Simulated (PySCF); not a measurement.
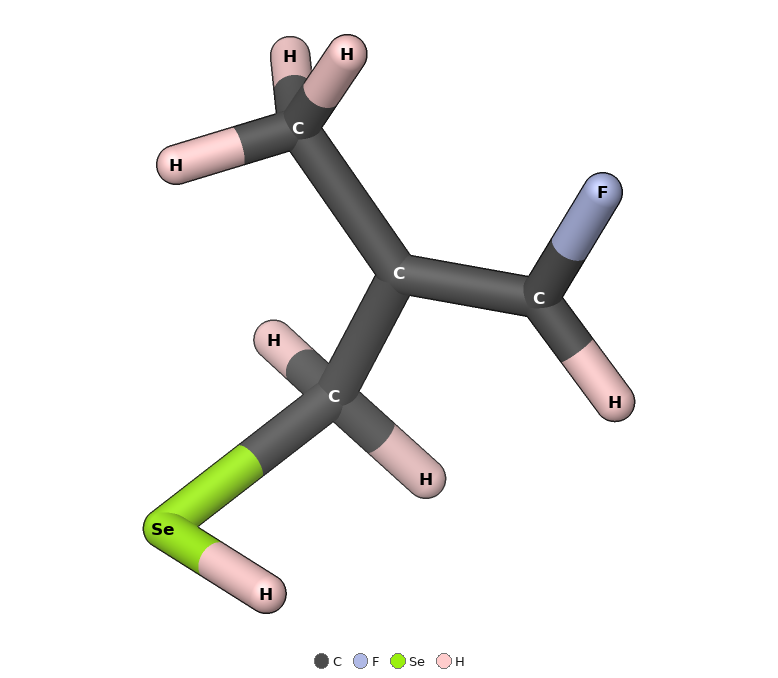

Computed geometry: GFN2-xTB optimisation. No frequency run is at hand to confirm it as a minimum. Properties computed with B3LYP/def2-SVPD, gas phase (PySCF 2.14.0). Excitations: vertical, linear response.

### Give the lowest vertical singlet excitation at this level.

4.52 eV.

### Give the mean static polarisability at this level.

80.9 bohr³.

### Give the HOMO energy (Kohn–Sham orbital) at this level.

−6.44 eV.

### What is the dipole moment?

1.14 D.

The geometry is semi-empirical. Around Se such bond lengths and angles can be off by a tenth of an ångström or more and by several degrees, and values that hang on the shape move with them.

Run time: the TDDFT B3LYP/def2-SVPD run behind this (13 atoms in its input) took 56 s of wall time on one thread of Arm Neoverse N1, with a peak memory of 0.85 GiB. The host was shared with other jobs, which can slow a run.
